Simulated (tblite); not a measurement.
C₄H₁₁F₃N₂Si: geometry relaxation (part 1 of 4)

The run: geometry relaxation of C₄H₁₁F₃N₂Si. Method and program: GFN2-xTB geometry optimisation, gas phase (tblite 0.8.0).

It belongs to a series of runs on one base structure; here: constitutional isomer.

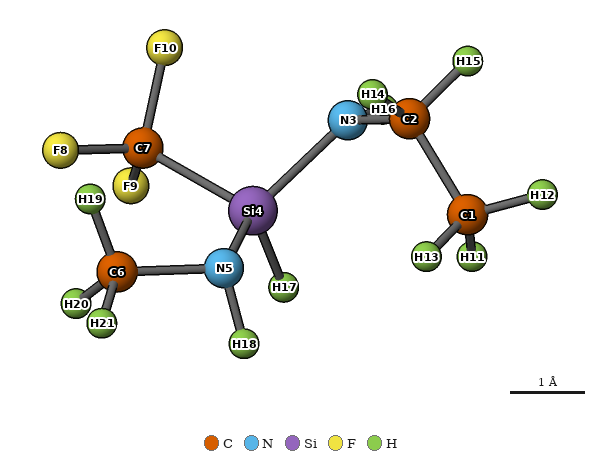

**Figure 1.** The structure as given in the input (ball-and-stick view, seen at a tilt; atoms are numbered from 1 in the order of the input).

**Input**
```
{"job": {"kind": "relax", "xc": "GFN2-xTB", "basis": "xTB"}, "charge": 0, "multiplicity": 1}
C      2.440500    -1.141700    -0.363100
C      1.974700    -0.108500     0.669600
N      1.228600     0.951100     0.135800
Si    -0.283600     0.555100    -0.699100
N     -0.932000    -1.062200    -0.400100
C     -2.364600    -1.053600    -0.082400
C     -1.497700     1.918200    -0.239700
F     -2.636300     1.460100     0.334600
F     -1.687900     2.706200    -1.345200
F     -0.905500     2.737700     0.724700
H      2.435500    -0.674200    -1.372500
H      3.464700    -1.448900    -0.098400
H      1.728100    -1.978600    -0.310600
H      1.500000    -0.616600     1.540900
H      2.922600     0.329100     1.081600
H      1.778600     1.694600    -0.327900
H     -0.045500     0.702700    -2.138200
H     -0.886800    -1.613400    -1.302200
H     -2.525200    -0.744200     0.969300
H     -2.946100    -0.498000    -0.825100
H     -2.770800    -2.097800    -0.129300
```

The first line tells a small driver script what to run in tblite; the rest is the geometry in Å.

Run as:
```bash
OMP_NUM_THREADS=1 python <driver script> task.json out
```

**Log**
```
step      E/eV     max force
  0    -978.16613    2.813
  1    -978.56376    1.235
  2    -978.71778    0.927
  3    -978.84082    0.620
  4    -978.87762    0.476
  5    -978.91599    0.524
  6    -978.95052    0.477
  7    -978.97838    0.369
  8    -979.00334    0.339
  9    -979.02981    0.395
 10    -979.05488    0.427
 11    -979.07390    0.258
 12    -979.08622    0.266
 13    -979.09729    0.269
 14    -979.11117    0.385
 15    -979.12533    0.337
 16    -979.13576    0.212
 17    -979.14128    0.372
 18    -979.14659    0.307
 19    -979.15159    0.225
 20    -979.15959    0.107
 21    -979.16159    0.112
 22    -979.16473    0.108
 23    -979.16718    0.126
 24    -979.17094    0.140
 25    -979.17414    0.103
 26    -979.17676    0.118
 27    -979.17912    0.125
 28    -979.18213    0.144
 29    -979.18559    0.142
 30    -979.18931    0.131
 31    -979.19289    0.144
 32    -979.19613    0.148
 33    -979.19926    0.117
 34    -979.20233    0.093
 35    -979.20473    0.198
 36    -979.20557    0.373
 37    -979.20886    0.151
 38    -979.21157    0.105
 39    -979.21599    0.149
 40    -979.21936    0.171
 41    -979.22322    0.183
 42    -979.22663    0.165
 43    -979.23266    0.182
 44    -979.23743    0.188
 45    -979.24244    0.173
 46    -979.24539    0.209
 47    -979.25032    0.200
 48    -979.25422    0.154
 49    -979.26134    0.159
 50    -979.26408    0.141
 51    -979.27039    0.147
 52    -979.27379    0.138
 53    -979.27650    0.141
 54    -979.27929    0.148
 55    -979.28268    0.129
 56    -979.28880    0.156
 57    -979.29142    0.141
 58    -979.29457    0.146
 59    -979.29695    0.141
 60    -979.30004    0.166
 61    -979.30273    0.115
 62    -979.30495    0.162
 63    -979.30718    0.226
 64    -979.31048    0.262
 65    -979.31625    0.226
 66    -979.32250    0.182
 67    -979.32813    0.210
 68    -979.33333    0.202
 69    -979.33760    0.172
 70    -979.34301    0.170
 71    -979.34841    0.188
 72    -979.35623    0.224
 73    -979.36041    0.220
 74    -979.36771    0.259
 75    -979.36927    0.355
 76    -979.38240    0.220
 77    -979.38959    0.158
 78    -979.39964    0.159
 79    -979.40326    0.162
 80    -979.41239    0.195
 81    -979.41744    0.180
 82    -979.42132    0.111
 83    -979.42376    0.110
 84    -979.42576    0.145
 85    -979.42854    0.166
 86    -979.43247    0.133
 87    -979.43591    0.124
 88    -979.43788    0.095
 89    -979.43956    0.098
 90    -979.44125    0.139
 91    -979.44320    0.123
 92    -979.44587    0.098
 93    -979.44853    0.112
 94    -979.45120    0.157
 95    -979.45366    0.167
 96    -979.45670    0.136
 97    -979.45973    0.164
 98    -979.46283    0.116
 99    -979.46541    0.129
100    -979.46758    0.137
101    -979.46986    0.116
102    -979.47197    0.101
103    -979.47434    0.082
104    -979.47569    0.082
105    -979.47736    0.066
106    -979.47825    0.058
107    -979.47892    0.051
108    -979.47956    0.049
109    -979.48026    0.062
110    -979.48095    0.070
111    -979.48160    0.054
112    -979.48213    0.050
113    -979.48249    0.036
114    -979.48277    0.034
115    -979.48303    0.030
116    -979.48333    0.028
117    -979.48370    0.034
118    -979.48408    0.033
119    -979.48439    0.034
120    -979.48462    0.044
121    -979.48489    0.048
122    -979.48521    0.043
123    -979.48556    0.042
124    -979.48583    0.034
125    -979.48598    0.019
126    -979.48607    0.024
127    -979.48618    0.026
128    -979.48633    0.034
129    -979.48650    0.040
130    -979.48672    0.046
131    -979.48704    0.047
132    -979.48749    0.056
133    -979.48810    0.058
134    -979.48881    0.055
135    -979.48951    0.048
136    -979.48976    0.085
137    -979.49054    0.062
138    -979.49104    0.050
139    -979.49213    0.068
140    -979.49248    0.039
141    -979.49284    0.032
142    -979.49317    0.044
143    -979.49327    0.031
144    -979.49341    0.020
145    -979.49351    0.025
146    -979.49353    0.035
147    -979.49361    0.018
148    -979.49367    0.015
149    -979.49372    0.014
150    -979.49375    0.012
151    -979.49378    0.012
152    -979.49381    0.012
153    -979.49384    0.014
154    -979.49388    0.015
155    -979.49392    0.019
156    -979.49398    0.018
157    -979.49404    0.018
158    -979.49410    0.015
159    -979.49415    0.016
160    -979.49418    0.019
161    -979.49421    0.015
162    -979.49424    0.013
163    -979.49428    0.013
164    -979.49432    0.011
165    -979.49435    0.009
```

**Trajectory as extended XYZ (Å, eV, eV/Å), 38 of the 166 frames kept, from step=0 to step=165**
```
21
Properties=species:S:1:pos:R:3:forces:R:3 step=0 energy=-978.16613
C     2.4405   -1.1417   -0.3631   -0.1560  -0.1670  -0.0880
C     1.9747   -0.1085    0.6696    2.4980  -0.4850   1.2000
N     1.2286    0.9511    0.1358   -2.2980   0.8440  -1.1290
Si   -0.2836    0.5551   -0.6991    2.2980  -1.2050  -0.0330
N    -0.9320   -1.0622   -0.4001   -0.3670   0.3310  -1.5250
C    -2.3646   -1.0536   -0.0824   -0.6230  -1.5940   0.4940
C    -1.4977    1.9182   -0.2397    0.6030   0.9180   1.0230
F    -2.6363    1.4601    0.3346    0.1580   1.4920  -0.7180
F    -1.6879    2.7062   -1.3452   -0.7630  -0.3610   1.1610
F    -0.9055    2.7377    0.7247   -0.9220  -0.3870  -0.9580
H     2.4355   -0.6742   -1.3725    0.0370  -0.5170   0.7250
H     3.4647   -1.4489   -0.0984   -0.5680  -0.2040  -0.3480
H     1.7281   -1.9786   -0.3106    0.5650   0.2120  -0.4430
H     1.5000   -0.6166    1.5409   -0.1300   0.4470  -0.7650
H     2.9226    0.3291    1.0816   -0.5940  -0.0640   0.0120
H     1.7786    1.6946   -0.3279   -0.4040  -0.7850   0.5510
H    -0.0455    0.7027   -2.1382   -0.1970   0.1300  -0.2160
H    -0.8868   -1.6134   -1.3022    0.4030   0.5960   1.3790
H    -2.5252   -0.7442    0.9693    0.0520   0.1500  -0.8290
H    -2.9461   -0.4980   -0.8251   -0.0960   0.1060   0.4780
H    -2.7708   -2.0978   -0.1293    0.5060   0.5440   0.0290
21
Properties=species:S:1:pos:R:3:forces:R:3 step=4 energy=-978.87762
C     2.4423   -1.1412   -0.3467    0.1460  -0.1010  -0.0240
C     2.0377   -0.1041    0.6885    0.0640  -0.0670   0.1030
N     1.1895    0.9292    0.1409    0.0340  -0.0930   0.0440
Si   -0.2161    0.5034   -0.7332   -0.2600   0.3860  -0.1020
N    -0.9715   -1.0198   -0.4476    0.0780  -0.0200  -0.0360
C    -2.3814   -1.0982   -0.0829   -0.0830   0.0250  -0.0480
C    -1.4427    1.9184   -0.2108   -0.2980   0.2380   0.0030
F    -2.6447    1.5645    0.2887   -0.0750  -0.0150   0.0390
F    -1.7480    2.6928   -1.2777    0.0350   0.0660  -0.1830
F    -0.9404    2.7582    0.7043    0.2640   0.1850   0.1590
H     2.4389   -0.7028   -1.3368    0.0600   0.0730  -0.1190
H     3.4414   -1.4822   -0.1267    0.2290  -0.3190  -0.0320
H     1.7566   -1.9774   -0.3442   -0.0580  -0.0980  -0.0380
H     1.4914   -0.5874    1.4950   -0.0330  -0.0390   0.1110
H     2.9288    0.3562    1.1058    0.0880   0.1620   0.1300
H     1.7457    1.6557   -0.2938   -0.1360   0.0290   0.1300
H    -0.0596    0.7136   -2.1691   -0.0210   0.0770  -0.3120
H    -0.8453   -1.6142   -1.2524    0.2720  -0.3340   0.0370
H    -2.5228   -0.7293    0.9247   -0.0140   0.0640   0.0990
H    -2.9644   -0.5004   -0.7753   -0.4460   0.0100   0.0270
H    -2.7445   -2.1182   -0.1282    0.1550  -0.2300   0.0130
21
Properties=species:S:1:pos:R:3:forces:R:3 step=9 energy=-979.02981
C     2.4858   -1.1687   -0.3450   -0.0650   0.0830   0.1120
C     2.0651   -0.1247    0.7036   -0.2680   0.0380  -0.1990
N     1.1677    0.8825    0.1360    0.1340  -0.1800  -0.0500
Si   -0.2497    0.5505   -0.7801    0.0340  -0.0690  -0.0850
N    -0.9936   -0.9804   -0.4998   -0.2230   0.1410  -0.0560
C    -2.3988   -1.1099   -0.0981    0.0640   0.0810  -0.0320
C    -1.4670    1.9802   -0.2042    0.0960  -0.2740  -0.2680
F    -2.6673    1.6191    0.3008    0.1600   0.1750   0.0160
F    -1.7620    2.7336   -1.2936   -0.0320   0.1810   0.1590
F    -0.9149    2.8040    0.7051   -0.1010   0.0920  -0.0980
H     2.4718   -0.7038   -1.3297    0.1750  -0.0250   0.0640
H     3.4753   -1.5785   -0.1518   -0.0800   0.0740   0.0470
H     1.7673   -1.9841   -0.3644    0.0250   0.0250   0.0140
H     1.5011   -0.5967    1.5118    0.1870  -0.1160  -0.0240
H     2.9309    0.3919    1.1377   -0.1560  -0.1440  -0.1540
H     1.6965    1.6601   -0.2363   -0.0460   0.0650   0.1190
H    -0.0799    0.7488   -2.2415   -0.0740   0.1180   0.1880
H    -0.7525   -1.6877   -1.1856    0.0080   0.0970   0.2320
H    -2.5192   -0.7265    0.9140    0.0590  -0.1150  -0.0020
H    -3.0814   -0.5344   -0.7362    0.1010  -0.2470  -0.0120
H    -2.6841   -2.1584   -0.1200    0.0010   0.0000   0.0310
21
Properties=species:S:1:pos:R:3:forces:R:3 step=13 energy=-979.09729
C     2.5026   -1.1816   -0.3382   -0.0410  -0.0750  -0.1200
C     2.0497   -0.1442    0.6890    0.1310  -0.0650   0.0570
N     1.1578    0.8401    0.1046   -0.1150   0.1090   0.0050
Si   -0.2637    0.5696   -0.8155   -0.0260   0.0570   0.0490
N    -1.0387   -0.9292   -0.5535    0.0390  -0.0220   0.0370
C    -2.4066   -1.1191   -0.1038   -0.0760  -0.1450   0.0950
C    -1.4672    2.0026   -0.2345    0.0270   0.2350   0.1010
F    -2.6526    1.6703    0.3137   -0.0140  -0.1290  -0.1210
F    -1.7722    2.7973   -1.2869   -0.0650  -0.0240  -0.0860
F    -0.9108    2.8354    0.6735    0.1970  -0.0290  -0.0180
H     2.5321   -0.7077   -1.3148    0.0690  -0.0150  -0.0740
H     3.4798   -1.6182   -0.1465   -0.0380   0.1300   0.2320
H     1.7755   -1.9844   -0.3749   -0.0540  -0.0800  -0.0990
H     1.5400   -0.6336    1.5213   -0.1090  -0.0700  -0.0750
H     2.9002    0.3843    1.1205    0.1090   0.0330  -0.0890
H     1.6552    1.6763   -0.1695   -0.0140   0.0070   0.1180
H    -0.1062    0.8007   -2.2561    0.0170   0.1200  -0.0970
H    -0.6937   -1.7119   -1.0872   -0.0130   0.0410   0.0690
H    -2.5063   -0.7478    0.9128   -0.0450   0.0200   0.0570
H    -3.1411   -0.6035   -0.7245    0.0360   0.0030  -0.0710
H    -2.6428   -2.1784   -0.1069   -0.0170  -0.0990   0.0300
21
Properties=species:S:1:pos:R:3:forces:R:3 step=18 energy=-979.14659
C     2.5039   -1.2023   -0.3561    0.0060   0.0790   0.0910
C     2.0434   -0.1666    0.6683   -0.1880   0.1090  -0.1150
N     1.1333    0.8251    0.0977    0.0240  -0.1300   0.1260
Si   -0.2860    0.5970   -0.8404    0.0110   0.0070  -0.0240
N    -1.0724   -0.8972   -0.5748    0.0050   0.1620   0.1560
C    -2.4219   -1.1538   -0.0899    0.0850   0.0980  -0.0560
C    -1.4548    2.0578   -0.2554   -0.0090  -0.2590  -0.1640
F    -2.6306    1.6829    0.2941    0.1070   0.1230   0.0590
F    -1.7974    2.8516   -1.2991    0.0560   0.0120   0.0790
F    -0.8560    2.8631    0.6435   -0.0920   0.0840   0.0120
H     2.6055   -0.7243   -1.3255    0.0240  -0.0610  -0.0590
H     3.4658   -1.6118   -0.0648   -0.0030  -0.1180  -0.0010
H     1.7737   -2.0042   -0.4243    0.0710   0.0270  -0.1200
H     1.5449   -0.6804    1.4974   -0.0060   0.1030  -0.0670
H     2.9031    0.3750    1.0712   -0.0460  -0.0740  -0.0030
H     1.6134    1.6951   -0.0719   -0.0460   0.0770   0.0390
H    -0.1239    0.8820   -2.2810    0.0100  -0.0420   0.0560
H    -0.6507   -1.7088   -0.9815    0.1180  -0.1450  -0.0900
H    -2.5194   -0.7683    0.9233   -0.1160  -0.0110  -0.0030
H    -3.1670   -0.6728   -0.7256   -0.0460  -0.0020   0.0550
H    -2.6157   -2.2223   -0.0825    0.0340  -0.0420   0.0300
21
Properties=species:S:1:pos:R:3:forces:R:3 step=22 energy=-979.16473
C     2.5101   -1.2045   -0.3624   -0.0230  -0.0280  -0.0560
C     2.0284   -0.1671    0.6495    0.0360  -0.0510   0.0150
N     1.1153    0.8241    0.1073    0.0030   0.0190  -0.0520
Si   -0.2894    0.6052   -0.8517   -0.0070  -0.0240   0.0140
N    -1.0710   -0.8875   -0.5675   -0.0070   0.0280   0.0820
C    -2.4189   -1.1611   -0.0880   -0.0330  -0.0110   0.0370
C    -1.4482    2.0638   -0.2724    0.0050   0.0530   0.0720
F    -2.6116    1.7009    0.3000   -0.0470  -0.0030   0.0140
F    -1.7953    2.8708   -1.3014    0.0110  -0.0520  -0.0400
F    -0.8483    2.8780    0.6253    0.0210   0.0070  -0.0090
H     2.6418   -0.7437   -1.3375    0.1030   0.0300   0.0120
H     3.4546   -1.6308   -0.0311   -0.0510  -0.0180  -0.0660
H     1.7859   -2.0060   -0.4699   -0.0350  -0.0050  -0.0150
H     1.5365   -0.6802    1.4789   -0.0400  -0.0180   0.0180
H     2.8955    0.3601    1.0523   -0.0360   0.0250   0.0290
H     1.5800    1.7095   -0.0205   -0.0470   0.0840   0.0260
H    -0.1264    0.9043   -2.2861    0.0250  -0.0800  -0.0050
H    -0.6228   -1.7058   -0.9421    0.0110  -0.0010  -0.0110
H    -2.5483   -0.7775    0.9232    0.0260   0.0230   0.0110
H    -3.1839   -0.7003   -0.7153    0.0440   0.0000  -0.0600
H    -2.5929   -2.2353   -0.0680    0.0420   0.0210  -0.0180
21
Properties=species:S:1:pos:R:3:forces:R:3 step=27 energy=-979.17912
C     2.5016   -1.2051   -0.3815    0.0380   0.0170   0.0280
C     2.0181   -0.1695    0.6371   -0.0020   0.0390  -0.0090
N     1.1144    0.8368    0.1037    0.0350   0.0110  -0.0370
Si   -0.2899    0.6020   -0.8430   -0.0010   0.0430   0.0050
N    -1.0521   -0.8896   -0.5103    0.0710  -0.0710  -0.0170
C    -2.4163   -1.1591   -0.0772    0.0520  -0.0080  -0.0240
C    -1.4442    2.0626   -0.2645   -0.0100  -0.0040  -0.0390
F    -2.6109    1.7082    0.3102    0.0180   0.0440  -0.0110
F    -1.7842    2.8474   -1.3140   -0.0400   0.0060   0.0170
F    -0.8419    2.8890    0.6183   -0.0110   0.0090  -0.0160
H     2.6920   -0.7432   -1.3472   -0.0490   0.0580   0.0420
H     3.4291   -1.6499   -0.0325    0.0190  -0.0500   0.0300
H     1.7760   -2.0030   -0.5136   -0.0600   0.1030  -0.0390
H     1.5087   -0.6771    1.4623    0.0320  -0.0610  -0.0670
H     2.8805    0.3532    1.0536    0.0280  -0.0150   0.0120
H     1.5455    1.7462    0.0145    0.0130  -0.0910   0.0650
H    -0.1122    0.8685   -2.2816   -0.0340  -0.0420  -0.0080
H    -0.6197   -1.6918   -0.9421   -0.0630   0.0400   0.0570
H    -2.5687   -0.7705    0.9288   -0.0100   0.0080  -0.0160
H    -3.1605   -0.7040   -0.7339    0.0260  -0.0130  -0.0130
H    -2.5741   -2.2341   -0.0644   -0.0520  -0.0240   0.0390
```

The GFN2-xTB geometry optimisation behind this (21 atoms in its input) took 1.2 s of wall time on one thread of Arm Neoverse V2, with a peak memory of 0.18 GiB. The host was shared, so the time is rough.
